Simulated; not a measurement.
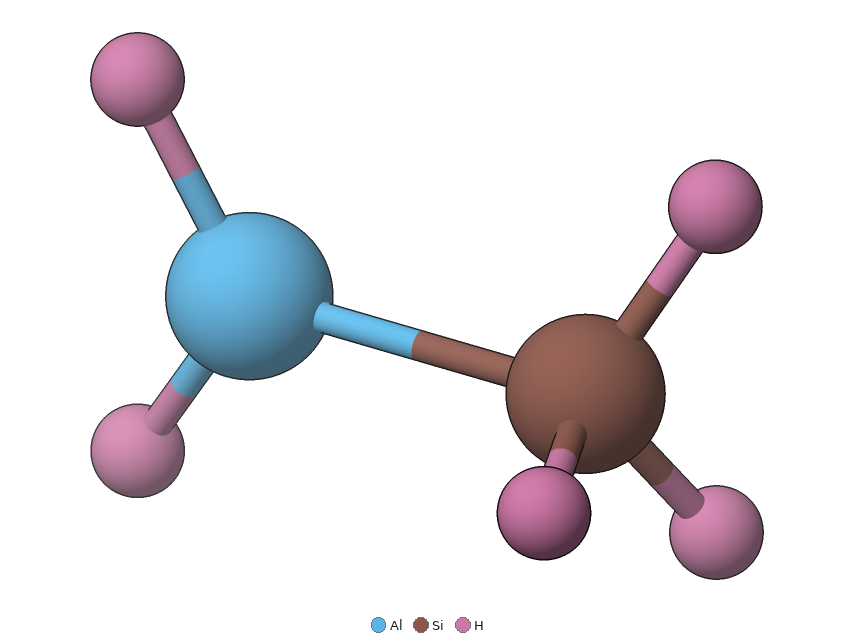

A ball-and-stick model of a molecule. Every bond is drawn as one stick, whatever its order.

Computed geometry: PBE0-D4/def2-TZVP optimisation.

Question: Which formula does it have?

Answer: AlH5Si, 7 atoms: 1 aluminium, 5 hydrogen and 1 silicon.

Question: How many sets of symmetry-equivalent atoms are there?

Answer: 5: 1 Al, 1 Si, 2 H, 2 H, 1 H.

Question: Which point group does it belong to?

Answer: Cs.

Question: How many bonds of each kind are drawn?

Answer: 3 Si–H, 2 Al–H, 1 Al–Si. Sticks follow a distance rule.

The PBE0-D4/def2-TZVP relaxation behind this (7 atoms in its input) took 6 s of wall time on 2 threads of Arm Neoverse V2. The host was shared, and the program was a development build.
